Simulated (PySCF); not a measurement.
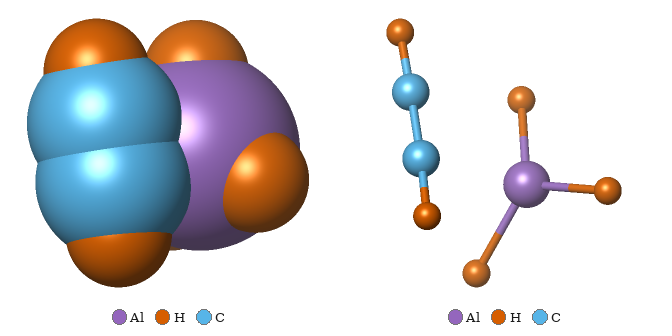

Both panels show the same species.

Computed geometry: PBE0-D4/def2-TZVP optimisation. No frequency run is at hand to confirm it as a minimum.

What is the molecular formula?

C2H5Al, 8 atoms: 2 carbon, 5 hydrogen and 1 aluminium. Judged by distances it falls into 2 fragments: AlH3, C2H2.

Which point group does it belong to?

Cs.

How many sets of symmetry-equivalent atoms are there?

7: 1 Al, 1 H, 2 H, 1 C, 1 C, 1 H, 1 H.

Run time: the PBE0-D4/def2-TZVP run behind this (8 atoms in its input) needed 58 s on 4 threads of Arm Neoverse V1. The host was shared with other jobs, which can slow a run.
